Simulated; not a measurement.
Molecular dynamics, with input and output: GaNH$_{3}$ClO (part 1 of 3)

GaNH$_{3}$ClO, computed with RKS PBE/def2-SVP.

It belongs to a series of runs on one base structure; here: dynamics from the start.

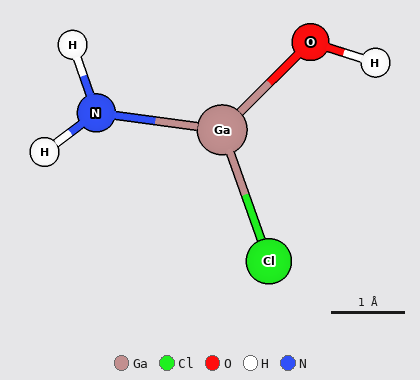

Fig. 1: The starting structure (ball-and-stick view, seen at a tilt). Sticks mark near contacts. Bond lengths as drawn: Cl–Ga 2.17 Å, Ga–N 1.82 Å, Ga–O 1.80 Å, H–N 1.02 Å and H–O 0.97 Å.

The input
```yaml
crystal:
  periodic: [false, false, false]
  atoms:
    - { symbol: Ga, position_ang: [-0.100114, -0.201232, -0.146571] }
    - { symbol: Cl, position_ang: [0.060621, -0.454378, 1.99912] }
    - { symbol: O, position_ang: [1.390529, -0.204055, -1.147035] }
    - { symbol: H, position_ang: [2.185937, -0.314041, -0.59401] }
    - { symbol: "N", position_ang: [-1.728209, -0.13453, -0.949111] }
    - { symbol: H, position_ang: [-2.547087, 0.119252, -0.392616] }
    - { symbol: H, position_ang: [-1.793676, 0.237084, -1.899677] }
basis:
  gaussian: { orbitals: def2-SVP }
hamiltonian:
  xc: pbe
md:
  timestep: 0.5
  n_steps: 300
  ensemble: nvt_langevin
  temperature: 2000.0
  initial_velocities: maxwell_boltzmann
  seed: 113669
  friction: 0.005
```

Machine: 1 thread of Arm Neoverse V2, 24 GiB of memory available, shared host.

Launched with:
```bash
dft run input.yaml --threads 1 --pin off --max-ram 2048MiB --backend cpu --events-out ev --progress --plain --runs-dir out
```

Output
```
Engine: dft, aarch64-unknown-linux-gnu
Functional definition: PBE
  parameter kappa = 0.804
  parameter beta = 0.06672455060314922
  exchange = pbe_x(kappa = kappa, mu = beta*pi^2/3)
  correlation = pbe_c(beta = beta)
1039 factors; their error is unknown
mean field evaluation 1: about -68444.2032 eV, gradient 9.0e1 eV
mean field evaluation 2: about -68356.9351 eV, gradient 2.0e2 eV
mean field evaluation 4: about -68457.7468 eV, gradient 2.5e1 eV
mean field evaluation 8: about -68459.0395 eV, gradient 1.9e-1 eV
mean field evaluation 16: about -68458.9935 eV, gradient 1.3e-4 eV
mean field -68458.99352582 eV, -2515.8216089014 hartree, gradient 4.1e-5 eV, S^2 0.000000; 0 other end points of the search recorded, 0 dependent functions left out
the calculation of the forces begins
reference -68458.99356162 eV, -2515.8216102171 hartree; 33, 33 occupied and 60, 60 virtual orbitals, 1039 factors
md step     0: t =     0.00 fs  T =  1714.3 K  F+E_penalty+E_count = -68458.99352582 eV  E_kin = 1.551120 eV  (27 SCF iters)
these checks for a lower state are left out or cut short: starts, cluster_reference, orbital_swaps, neighbouring_geometries, increment
1039 factors; their error is unknown
mean field -68458.96903857 eV, -2515.8207090116 hartree, gradient 1.7e-5 eV, S^2 0.000000; 0 other end points of the search recorded, 0 dependent functions left out
the calculation of the forces begins
reference -68458.96907454 eV, -2515.8207103335 hartree; 33, 33 occupied and 60, 60 virtual orbitals, 1039 factors
md step     1: t =     0.50 fs  T =  1622.4 K  F+E_penalty+E_count = -68458.96903857 eV  E_kin = 1.467990 eV  (28 SCF iters)
[... from here on the SCF iterations and repeated set-up lines of each step are left out, up to the last step ...]
md step     2: t =     1.00 fs  T =  1429.9 K  F+E_penalty+E_count = -68458.91017464 eV  E_kin = 1.293838 eV  (29 SCF iters)
md step     3: t =     1.50 fs  T =  1313.3 K  F+E_penalty+E_count = -68458.84497523 eV  E_kin = 1.188270 eV  (29 SCF iters)
md step     4: t =     2.00 fs  T =  1236.3 K  F+E_penalty+E_count = -68458.79060470 eV  E_kin = 1.118656 eV  (29 SCF iters)
md step     5: t =     2.50 fs  T =  1176.6 K  F+E_penalty+E_count = -68458.75167589 eV  E_kin = 1.064568 eV  (29 SCF iters)
md step     6: t =     3.00 fs  T =  1120.8 K  F+E_penalty+E_count = -68458.72684247 eV  E_kin = 1.014083 eV  (29 SCF iters)
md step     7: t =     3.50 fs  T =  1085.0 K  F+E_penalty+E_count = -68458.70531819 eV  E_kin = 0.981723 eV  (29 SCF iters)
md step     8: t =     4.00 fs  T =  1058.1 K  F+E_penalty+E_count = -68458.67752515 eV  E_kin = 0.957398 eV  (29 SCF iters)
md step     9: t =     4.50 fs  T =   956.1 K  F+E_penalty+E_count = -68458.64219302 eV  E_kin = 0.865109 eV  (29 SCF iters)
md step    10: t =     5.00 fs  T =   954.6 K  F+E_penalty+E_count = -68458.60569191 eV  E_kin = 0.863756 eV  (29 SCF iters)
md step    11: t =     5.50 fs  T =   825.9 K  F+E_penalty+E_count = -68458.56907135 eV  E_kin = 0.747269 eV  (29 SCF iters)
md step    12: t =     6.00 fs  T =   726.2 K  F+E_penalty+E_count = -68458.53352800 eV  E_kin = 0.657065 eV  (29 SCF iters)
md step    13: t =     6.50 fs  T =   690.6 K  F+E_penalty+E_count = -68458.51454606 eV  E_kin = 0.624911 eV  (30 SCF iters)
md step    14: t =     7.00 fs  T =   707.4 K  F+E_penalty+E_count = -68458.52330083 eV  E_kin = 0.640073 eV  (30 SCF iters)
md step    15: t =     7.50 fs  T =   716.9 K  F+E_penalty+E_count = -68458.55987312 eV  E_kin = 0.648655 eV  (30 SCF iters)
md step    16: t =     8.00 fs  T =   804.6 K  F+E_penalty+E_count = -68458.62466493 eV  E_kin = 0.728039 eV  (30 SCF iters)
md step    17: t =     8.50 fs  T =   896.6 K  F+E_penalty+E_count = -68458.69024363 eV  E_kin = 0.811246 eV  (29 SCF iters)
md step    18: t =     9.00 fs  T =   943.1 K  F+E_penalty+E_count = -68458.72285523 eV  E_kin = 0.853312 eV  (28 SCF iters)
md step    19: t =     9.50 fs  T =   950.3 K  F+E_penalty+E_count = -68458.71543181 eV  E_kin = 0.859862 eV  (29 SCF iters)
md step    20: t =    10.00 fs  T =   862.1 K  F+E_penalty+E_count = -68458.67759235 eV  E_kin = 0.780088 eV  (29 SCF iters)
md step    21: t =    10.50 fs  T =   847.8 K  F+E_penalty+E_count = -68458.62640154 eV  E_kin = 0.767110 eV  (29 SCF iters)
md step    22: t =    11.00 fs  T =   867.0 K  F+E_penalty+E_count = -68458.58076314 eV  E_kin = 0.784496 eV  (29 SCF iters)
md step    23: t =    11.50 fs  T =   774.7 K  F+E_penalty+E_count = -68458.56045324 eV  E_kin = 0.701000 eV  (29 SCF iters)
md step    24: t =    12.00 fs  T =   758.4 K  F+E_penalty+E_count = -68458.56922739 eV  E_kin = 0.686257 eV  (29 SCF iters)
md step    25: t =    12.50 fs  T =   821.4 K  F+E_penalty+E_count = -68458.58470090 eV  E_kin = 0.743238 eV  (29 SCF iters)
md step    26: t =    13.00 fs  T =   922.7 K  F+E_penalty+E_count = -68458.59028898 eV  E_kin = 0.834861 eV  (29 SCF iters)
md step    27: t =    13.50 fs  T =   937.2 K  F+E_penalty+E_count = -68458.58771644 eV  E_kin = 0.847954 eV  (29 SCF iters)
md step    28: t =    14.00 fs  T =   941.6 K  F+E_penalty+E_count = -68458.57495215 eV  E_kin = 0.851936 eV  (29 SCF iters)
md step    29: t =    14.50 fs  T =   823.3 K  F+E_penalty+E_count = -68458.55077864 eV  E_kin = 0.744913 eV  (29 SCF iters)
md step    30: t =    15.00 fs  T =   810.5 K  F+E_penalty+E_count = -68458.51759743 eV  E_kin = 0.733389 eV  (30 SCF iters)
md step    31: t =    15.50 fs  T =   759.2 K  F+E_penalty+E_count = -68458.47806617 eV  E_kin = 0.686921 eV  (30 SCF iters)
md step    32: t =    16.00 fs  T =   744.2 K  F+E_penalty+E_count = -68458.44037956 eV  E_kin = 0.673407 eV  (30 SCF iters)
md step    33: t =    16.50 fs  T =   769.8 K  F+E_penalty+E_count = -68458.41539570 eV  E_kin = 0.696559 eV  (30 SCF iters)
md step    34: t =    17.00 fs  T =   807.3 K  F+E_penalty+E_count = -68458.42265564 eV  E_kin = 0.730488 eV  (29 SCF iters)
md step    35: t =    17.50 fs  T =   837.3 K  F+E_penalty+E_count = -68458.46186226 eV  E_kin = 0.757609 eV  (29 SCF iters)
md step    36: t =    18.00 fs  T =   923.0 K  F+E_penalty+E_count = -68458.50822200 eV  E_kin = 0.835190 eV  (29 SCF iters)
md step    37: t =    18.50 fs  T =   922.1 K  F+E_penalty+E_count = -68458.53399440 eV  E_kin = 0.834319 eV  (29 SCF iters)
md step    38: t =    19.00 fs  T =   910.8 K  F+E_penalty+E_count = -68458.52852515 eV  E_kin = 0.824122 eV  (28 SCF iters)
md step    39: t =    19.50 fs  T =   949.8 K  F+E_penalty+E_count = -68458.50245833 eV  E_kin = 0.859442 eV  (29 SCF iters)
md step    40: t =    20.00 fs  T =  1027.9 K  F+E_penalty+E_count = -68458.47214566 eV  E_kin = 0.930031 eV  (29 SCF iters)
md step    41: t =    20.50 fs  T =  1058.0 K  F+E_penalty+E_count = -68458.45263366 eV  E_kin = 0.957292 eV  (29 SCF iters)
md step    42: t =    21.00 fs  T =  1083.0 K  F+E_penalty+E_count = -68458.45065109 eV  E_kin = 0.979951 eV  (29 SCF iters)
md step    43: t =    21.50 fs  T =  1049.4 K  F+E_penalty+E_count = -68458.45742244 eV  E_kin = 0.949533 eV  (29 SCF iters)
md step    44: t =    22.00 fs  T =  1074.8 K  F+E_penalty+E_count = -68458.47047668 eV  E_kin = 0.972529 eV  (30 SCF iters)
md step    45: t =    22.50 fs  T =  1156.1 K  F+E_penalty+E_count = -68458.48494985 eV  E_kin = 1.046062 eV  (30 SCF iters)
md step    46: t =    23.00 fs  T =  1189.4 K  F+E_penalty+E_count = -68458.48986207 eV  E_kin = 1.076186 eV  (30 SCF iters)
md step    47: t =    23.50 fs  T =  1116.4 K  F+E_penalty+E_count = -68458.48392457 eV  E_kin = 1.010114 eV  (29 SCF iters)
md step    48: t =    24.00 fs  T =  1151.6 K  F+E_penalty+E_count = -68458.46977306 eV  E_kin = 1.042035 eV  (29 SCF iters)
md step    49: t =    24.50 fs  T =  1044.8 K  F+E_penalty+E_count = -68458.44898109 eV  E_kin = 0.945362 eV  (29 SCF iters)
md step    50: t =    25.00 fs  T =  1003.0 K  F+E_penalty+E_count = -68458.41952979 eV  E_kin = 0.907525 eV  (29 SCF iters)
md step    51: t =    25.50 fs  T =   992.1 K  F+E_penalty+E_count = -68458.38400237 eV  E_kin = 0.897634 eV  (29 SCF iters)
md step    52: t =    26.00 fs  T =   913.4 K  F+E_penalty+E_count = -68458.35364269 eV  E_kin = 0.826496 eV  (29 SCF iters)
md step    53: t =    26.50 fs  T =   894.8 K  F+E_penalty+E_count = -68458.34043115 eV  E_kin = 0.809632 eV  (29 SCF iters)
md step    54: t =    27.00 fs  T =   961.4 K  F+E_penalty+E_count = -68458.35916289 eV  E_kin = 0.869861 eV  (29 SCF iters)
md step    55: t =    27.50 fs  T =  1085.0 K  F+E_penalty+E_count = -68458.40572306 eV  E_kin = 0.981757 eV  (29 SCF iters)
md step    56: t =    28.00 fs  T =  1139.8 K  F+E_penalty+E_count = -68458.44898365 eV  E_kin = 1.031270 eV  (29 SCF iters)
md step    57: t =    28.50 fs  T =  1218.9 K  F+E_penalty+E_count = -68458.46370210 eV  E_kin = 1.102924 eV  (29 SCF iters)
md step    58: t =    29.00 fs  T =  1211.7 K  F+E_penalty+E_count = -68458.45080527 eV  E_kin = 1.096340 eV  (28 SCF iters)
md step    59: t =    29.50 fs  T =  1254.9 K  F+E_penalty+E_count = -68458.43199141 eV  E_kin = 1.135469 eV  (29 SCF iters)
md step    60: t =    30.00 fs  T =  1287.0 K  F+E_penalty+E_count = -68458.42687567 eV  E_kin = 1.164490 eV  (29 SCF iters)
md step    61: t =    30.50 fs  T =  1355.7 K  F+E_penalty+E_count = -68458.44203905 eV  E_kin = 1.226662 eV  (29 SCF iters)
md step    62: t =    31.00 fs  T =  1484.7 K  F+E_penalty+E_count = -68458.47207629 eV  E_kin = 1.343359 eV  (30 SCF iters)
md step    63: t =    31.50 fs  T =  1484.6 K  F+E_penalty+E_count = -68458.50413034 eV  E_kin = 1.343321 eV  (30 SCF iters)
md step    64: t =    32.00 fs  T =  1570.0 K  F+E_penalty+E_count = -68458.53130307 eV  E_kin = 1.420582 eV  (30 SCF iters)
md step    65: t =    32.50 fs  T =  1593.9 K  F+E_penalty+E_count = -68458.54815991 eV  E_kin = 1.442159 eV  (29 SCF iters)
md step    66: t =    33.00 fs  T =  1566.6 K  F+E_penalty+E_count = -68458.55258374 eV  E_kin = 1.417500 eV  (29 SCF iters)
md step    67: t =    33.50 fs  T =  1616.1 K  F+E_penalty+E_count = -68458.55543519 eV  E_kin = 1.462297 eV  (29 SCF iters)
md step    68: t =    34.00 fs  T =  1630.4 K  F+E_penalty+E_count = -68458.56381222 eV  E_kin = 1.475182 eV  (29 SCF iters)
md step    69: t =    34.50 fs  T =  1656.2 K  F+E_penalty+E_count = -68458.56946522 eV  E_kin = 1.498580 eV  (29 SCF iters)
md step    70: t =    35.00 fs  T =  1616.8 K  F+E_penalty+E_count = -68458.56731461 eV  E_kin = 1.462917 eV  (29 SCF iters)
md step    71: t =    35.50 fs  T =  1663.6 K  F+E_penalty+E_count = -68458.56591849 eV  E_kin = 1.505214 eV  (29 SCF iters)
md step    72: t =    36.00 fs  T =  1623.5 K  F+E_penalty+E_count = -68458.57738842 eV  E_kin = 1.469018 eV  (29 SCF iters)
md step    73: t =    36.50 fs  T =  1652.4 K  F+E_penalty+E_count = -68458.60786524 eV  E_kin = 1.495086 eV  (29 SCF iters)
md step    74: t =    37.00 fs  T =  1681.2 K  F+E_penalty+E_count = -68458.65369527 eV  E_kin = 1.521213 eV  (29 SCF iters)
md step    75: t =    37.50 fs  T =  1632.3 K  F+E_penalty+E_count = -68458.68585552 eV  E_kin = 1.476958 eV  (29 SCF iters)
md step    76: t =    38.00 fs  T =  1581.6 K  F+E_penalty+E_count = -68458.68020286 eV  E_kin = 1.431070 eV  (29 SCF iters)
md step    77: t =    38.50 fs  T =  1526.2 K  F+E_penalty+E_count = -68458.63354147 eV  E_kin = 1.380919 eV  (29 SCF iters)
md step    78: t =    39.00 fs  T =  1370.1 K  F+E_penalty+E_count = -68458.56969892 eV  E_kin = 1.239698 eV  (28 SCF iters)
md step    79: t =    39.50 fs  T =  1302.9 K  F+E_penalty+E_count = -68458.51845942 eV  E_kin = 1.178907 eV  (29 SCF iters)
md step    80: t =    40.00 fs  T =  1295.1 K  F+E_penalty+E_count = -68458.49138563 eV  E_kin = 1.171864 eV  (29 SCF iters)
md step    81: t =    40.50 fs  T =  1261.9 K  F+E_penalty+E_count = -68458.48965802 eV  E_kin = 1.141816 eV  (29 SCF iters)
md step    82: t =    41.00 fs  T =  1231.8 K  F+E_penalty+E_count = -68458.49986079 eV  E_kin = 1.114572 eV  (29 SCF iters)
md step    83: t =    41.50 fs  T =  1249.7 K  F+E_penalty+E_count = -68458.50667970 eV  E_kin = 1.130784 eV  (29 SCF iters)
md step    84: t =    42.00 fs  T =  1321.9 K  F+E_penalty+E_count = -68458.50882944 eV  E_kin = 1.196103 eV  (29 SCF iters)
md step    85: t =    42.50 fs  T =  1301.3 K  F+E_penalty+E_count = -68458.50734491 eV  E_kin = 1.177448 eV  (29 SCF iters)
md step    86: t =    43.00 fs  T =  1220.4 K  F+E_penalty+E_count = -68458.49490950 eV  E_kin = 1.104242 eV  (29 SCF iters)
md step    87: t =    43.50 fs  T =  1144.0 K  F+E_penalty+E_count = -68458.47162637 eV  E_kin = 1.035114 eV  (29 SCF iters)
md step    88: t =    44.00 fs  T =  1068.2 K  F+E_penalty+E_count = -68458.44811680 eV  E_kin = 0.966569 eV  (29 SCF iters)
md step    89: t =    44.50 fs  T =   991.7 K  F+E_penalty+E_count = -68458.43620673 eV  E_kin = 0.897347 eV  (29 SCF iters)
md step    90: t =    45.00 fs  T =   960.4 K  F+E_penalty+E_count = -68458.44352620 eV  E_kin = 0.868983 eV  (29 SCF iters)
md step    91: t =    45.50 fs  T =  1006.7 K  F+E_penalty+E_count = -68458.47597734 eV  E_kin = 0.910919 eV  (29 SCF iters)
md step    92: t =    46.00 fs  T =   977.6 K  F+E_penalty+E_count = -68458.52568901 eV  E_kin = 0.884526 eV  (30 SCF iters)
md step    93: t =    46.50 fs  T =  1002.9 K  F+E_penalty+E_count = -68458.57538968 eV  E_kin = 0.907471 eV  (30 SCF iters)
md step    94: t =    47.00 fs  T =   985.4 K  F+E_penalty+E_count = -68458.60927651 eV  E_kin = 0.891582 eV  (29 SCF iters)
md step    95: t =    47.50 fs  T =   985.4 K  F+E_penalty+E_count = -68458.61395220 eV  E_kin = 0.891645 eV  (29 SCF iters)
md step    96: t =    48.00 fs  T =   992.4 K  F+E_penalty+E_count = -68458.58538589 eV  E_kin = 0.897923 eV  (29 SCF iters)
md step    97: t =    48.50 fs  T =   999.6 K  F+E_penalty+E_count = -68458.53740818 eV  E_kin = 0.904459 eV  (29 SCF iters)
md step    98: t =    49.00 fs  T =   926.0 K  F+E_penalty+E_count = -68458.49648491 eV  E_kin = 0.837885 eV  (28 SCF iters)
md step    99: t =    49.50 fs  T =   955.3 K  F+E_penalty+E_count = -68458.48968464 eV  E_kin = 0.864330 eV  (29 SCF iters)
md step   100: t =    50.00 fs  T =   956.0 K  F+E_penalty+E_count = -68458.51710811 eV  E_kin = 0.864967 eV  (29 SCF iters)
md step   101: t =    50.50 fs  T =  1019.7 K  F+E_penalty+E_count = -68458.55105509 eV  E_kin = 0.922657 eV  (29 SCF iters)
md step   102: t =    51.00 fs  T =  1140.4 K  F+E_penalty+E_count = -68458.56156016 eV  E_kin = 1.031840 eV  (29 SCF iters)
md step   103: t =    51.50 fs  T =  1116.1 K  F+E_penalty+E_count = -68458.53719081 eV  E_kin = 1.009897 eV  (29 SCF iters)
md step   104: t =    52.00 fs  T =  1060.7 K  F+E_penalty+E_count = -68458.48582538 eV  E_kin = 0.959739 eV  (29 SCF iters)
md step   105: t =    52.50 fs  T =   966.2 K  F+E_penalty+E_count = -68458.42534795 eV  E_kin = 0.874222 eV  (29 SCF iters)
md step   106: t =    53.00 fs  T =   964.2 K  F+E_penalty+E_count = -68458.37313754 eV  E_kin = 0.872444 eV  (29 SCF iters)
md step   107: t =    53.50 fs  T =   956.0 K  F+E_penalty+E_count = -68458.34069527 eV  E_kin = 0.864983 eV  (29 SCF iters)
md step   108: t =    54.00 fs  T =   954.5 K  F+E_penalty+E_count = -68458.32938537 eV  E_kin = 0.863683 eV  (30 SCF iters)
md step   109: t =    54.50 fs  T =   932.6 K  F+E_penalty+E_count = -68458.34080164 eV  E_kin = 0.843822 eV  (29 SCF iters)
md step   110: t =    55.00 fs  T =   984.7 K  F+E_penalty+E_count = -68458.37848862 eV  E_kin = 0.890997 eV  (29 SCF iters)
md step   111: t =    55.50 fs  T =  1057.9 K  F+E_penalty+E_count = -68458.44101751 eV  E_kin = 0.957212 eV  (29 SCF iters)
md step   112: t =    56.00 fs  T =  1107.8 K  F+E_penalty+E_count = -68458.50913547 eV  E_kin = 1.002325 eV  (29 SCF iters)
md step   113: t =    56.50 fs  T =  1136.1 K  F+E_penalty+E_count = -68458.54905041 eV  E_kin = 1.027983 eV  (29 SCF iters)
md step   114: t =    57.00 fs  T =  1159.3 K  F+E_penalty+E_count = -68458.54101822 eV  E_kin = 1.048990 eV  (30 SCF iters)
md step   115: t =    57.50 fs  T =  1140.2 K  F+E_penalty+E_count = -68458.48414329 eV  E_kin = 1.031650 eV  (29 SCF iters)
md step   116: t =    58.00 fs  T =  1018.5 K  F+E_penalty+E_count = -68458.40420487 eV  E_kin = 0.921563 eV  (29 SCF iters)
md step   117: t =    58.50 fs  T =  1026.8 K  F+E_penalty+E_count = -68458.35009427 eV  E_kin = 0.929062 eV  (29 SCF iters)
md step   118: t =    59.00 fs  T =  1081.7 K  F+E_penalty+E_count = -68458.34770617 eV  E_kin = 0.978786 eV  (28 SCF iters)
md step   119: t =    59.50 fs  T =  1159.7 K  F+E_penalty+E_count = -68458.38613086 eV  E_kin = 1.049324 eV  (29 SCF iters)
md step   120: t =    60.00 fs  T =  1193.8 K  F+E_penalty+E_count = -68458.43151126 eV  E_kin = 1.080167 eV  (29 SCF iters)
md step   121: t =    60.50 fs  T =  1219.3 K  F+E_penalty+E_count = -68458.45712686 eV  E_kin = 1.103216 eV  (29 SCF iters)
md step   122: t =    61.00 fs  T =  1173.2 K  F+E_penalty+E_count = -68458.44988174 eV  E_kin = 1.061490 eV  (29 SCF iters)
md step   123: t =    61.50 fs  T =  1203.2 K  F+E_penalty+E_count = -68458.41341429 eV  E_kin = 1.088659 eV  (29 SCF iters)
md step   124: t =    62.00 fs  T =  1128.5 K  F+E_penalty+E_count = -68458.35777240 eV  E_kin = 1.021095 eV  (29 SCF iters)
md step   125: t =    62.50 fs  T =  1001.9 K  F+E_penalty+E_count = -68458.30805860 eV  E_kin = 0.906528 eV  (29 SCF iters)
md step   126: t =    63.00 fs  T =  1026.3 K  F+E_penalty+E_count = -68458.28175721 eV  E_kin = 0.928615 eV  (29 SCF iters)
md step   127: t =    63.50 fs  T =  1008.4 K  F+E_penalty+E_count = -68458.28822848 eV  E_kin = 0.912433 eV  (29 SCF iters)
md step   128: t =    64.00 fs  T =  1094.2 K  F+E_penalty+E_count = -68458.32705903 eV  E_kin = 0.990068 eV  (29 SCF iters)
md step   129: t =    64.50 fs  T =  1167.4 K  F+E_penalty+E_count = -68458.38943985 eV  E_kin = 1.056266 eV  (29 SCF iters)
md step   130: t =    65.00 fs  T =  1252.3 K  F+E_penalty+E_count = -68458.46090622 eV  E_kin = 1.133119 eV  (29 SCF iters)
md step   131: t =    65.50 fs  T =  1238.3 K  F+E_penalty+E_count = -68458.51588449 eV  E_kin = 1.120422 eV  (29 SCF iters)
md step   132: t =    66.00 fs  T =  1221.3 K  F+E_penalty+E_count = -68458.53902160 eV  E_kin = 1.105053 eV  (29 SCF iters)
md step   133: t =    66.50 fs  T =  1200.9 K  F+E_penalty+E_count = -68458.53443305 eV  E_kin = 1.086561 eV  (29 SCF iters)
md step   134: t =    67.00 fs  T =  1188.4 K  F+E_penalty+E_count = -68458.51674481 eV  E_kin = 1.075270 eV  (29 SCF iters)
md step   135: t =    67.50 fs  T =  1108.1 K  F+E_penalty+E_count = -68458.50183389 eV  E_kin = 1.002587 eV  (29 SCF iters)
md step   136: t =    68.00 fs  T =  1052.6 K  F+E_penalty+E_count = -68458.50761450 eV  E_kin = 0.952419 eV  (29 SCF iters)
md step   137: t =    68.50 fs  T =  1137.2 K  F+E_penalty+E_count = -68458.53507420 eV  E_kin = 1.028972 eV  (29 SCF iters)
md step   138: t =    69.00 fs  T =  1134.4 K  F+E_penalty+E_count = -68458.57314062 eV  E_kin = 1.026432 eV  (28 SCF iters)
md step   139: t =    69.50 fs  T =  1192.2 K  F+E_penalty+E_count = -68458.60184783 eV  E_kin = 1.078768 eV  (29 SCF iters)
md step   140: t =    70.00 fs  T =  1257.4 K  F+E_penalty+E_count = -68458.60927875 eV  E_kin = 1.137728 eV  (29 SCF iters)
md step   141: t =    70.50 fs  T =  1248.5 K  F+E_penalty+E_count = -68458.59673262 eV  E_kin = 1.129688 eV  (29 SCF iters)
md step   142: t =    71.00 fs  T =  1243.4 K  F+E_penalty+E_count = -68458.56738984 eV  E_kin = 1.125077 eV  (29 SCF iters)
md step   143: t =    71.50 fs  T =  1214.4 K  F+E_penalty+E_count = -68458.52665095 eV  E_kin = 1.098780 eV  (29 SCF iters)
md step   144: t =    72.00 fs  T =  1193.9 K  F+E_penalty+E_count = -68458.48285761 eV  E_kin = 1.080250 eV  (29 SCF iters)
md step   145: t =    72.50 fs  T =  1108.6 K  F+E_penalty+E_count = -68458.44886775 eV  E_kin = 1.003043 eV  (29 SCF iters)
md step   146: t =    73.00 fs  T =  1091.7 K  F+E_penalty+E_count = -68458.43809553 eV  E_kin = 0.987756 eV  (29 SCF iters)
md step   147: t =    73.50 fs  T =  1128.7 K  F+E_penalty+E_count = -68458.45606040 eV  E_kin = 1.021227 eV  (29 SCF iters)
md step   148: t =    74.00 fs  T =  1198.0 K  F+E_penalty+E_count = -68458.50508116 eV  E_kin = 1.083981 eV  (29 SCF iters)
md step   149: t =    74.50 fs  T =  1249.5 K  F+E_penalty+E_count = -68458.56345625 eV  E_kin = 1.130562 eV  (29 SCF iters)
```

The PBE/def2-SVP dynamics run behind this (7 atoms in its input) took 14 min of wall time on one thread of Arm Neoverse V2. The machine was shared with other jobs. The program was a development build.
